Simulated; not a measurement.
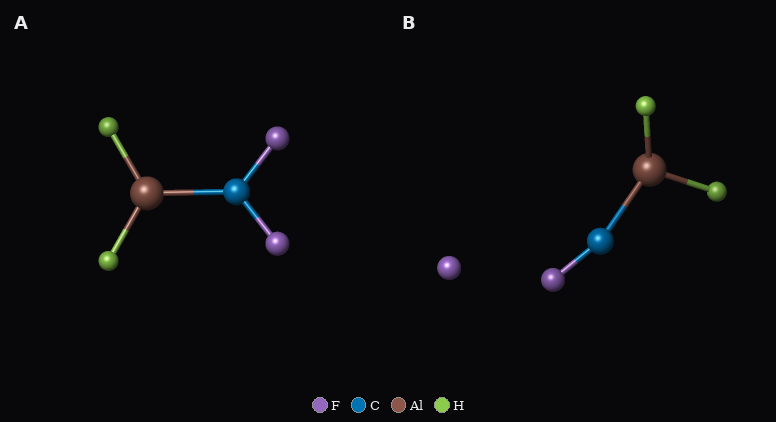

2 stationary structures of one formula. State: charge −1, singlet. Geometries: PBE-D4/def2-SVPD. Electronic energies: PBE-D4/def2-SVPD, without zero-point energy. No frequency run is at hand to confirm each as a minimum.

Which is lowest in energy, and by how much?

Answer. A is lowest (C2v); B lies 3.017 eV above it (C1).

Run times: of two timed runs behind this (inputs of 6 atoms), the shorter took 14 s of wall time and the longer 45 s, on 2 threads of Arm Neoverse N1. The hosts were shared with other jobs. The program was a development build.
